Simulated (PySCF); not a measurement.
## Electronic structure of H9SbSi3 (SMILES [SiH3][Sb]([SiH3])[SiH3]) in real space

The calculation's input:

```
{"job": {"kind": "uv", "xc": "PBE0", "basis": "def2-SVPD", "ip": true, "nstates": 10}, "charge": 0, "multiplicity": 1}
Sb     0.050190    -0.003217     1.560949
Si     2.114627    -0.013698     0.016642
H      1.726852    -0.010823    -1.427890
H      2.933905    -1.231957     0.298608
H      2.940945     1.199257     0.301275
Si    -1.032718     1.828407     0.105123
H     -0.948927     1.501487    -1.352286
H     -0.331448     3.125241     0.352893
H     -2.470165     1.974577     0.488523
Si    -1.067457    -1.828727     0.123395
H     -0.849654    -1.593736    -1.337811
H     -2.536508    -1.837907     0.400887
H     -0.499001    -3.161005     0.491891
```

Run with:

```sh
OMP_NUM_THREADS=1 python probes_run.py task.json out
```

Geometry: PBE0-D3(BJ)/def2-SVP; core potentials replace the inner electrons of Sb.

Computed with PBE0/def2-SVPD, SCF density, gas phase, scalar-relativistic core potentials on the heavy atoms (PySCF).

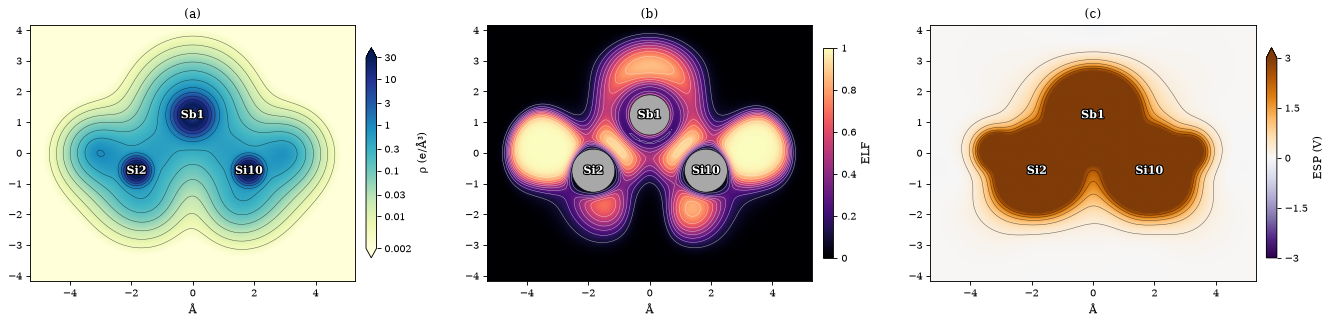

Figure 1. (a) electron density; (b) ELF; (c) molecular electrostatic potential on the plane of atoms Si2, Sb1 and Si10. Grey discs cover the atomic cores in the ELF map.

> What do the fields say about this system?

- The section cuts through Sb and Si sites.
- Si–Sb (2.58 Å): the density is about 0.5 e/Å³ at the midpoint; the ELF peaks at about 0.95 between the atoms (a covalent bond).
- The ELF also peaks beside Sb1, away from the bonds: lone-pair regions.
- The potential has no marked negative region in this plane.

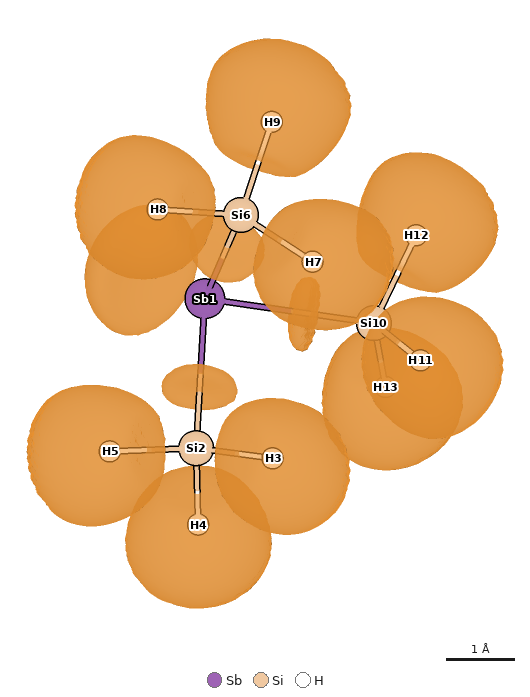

Figure 2. Isosurface of the electron localisation function at 0.85 (orange), seen at an oblique angle. Only the valence region is drawn (cores and ρ < 0.01 e/Å³ removed).

> What do the ELF domains correspond to?

The surface consists of three regions between bonded Sb–Si atoms (shared pairs), nine regions around hydrogen nuclei and one lobe on Sb, pointing away from the bonds (lone pairs). Along the contacts the grid gives the following. Si–H (1.49 Å): the ELF climbs to about 1 towards the hydrogen, as it does in any bond to H.

Cost: the TDDFT PBE0/def2-SVPD run behind this (13 atoms in its input) took 2 min of wall time on one thread of Arm Neoverse V1, with a peak memory of 0.85 GiB. The host was shared with other jobs.
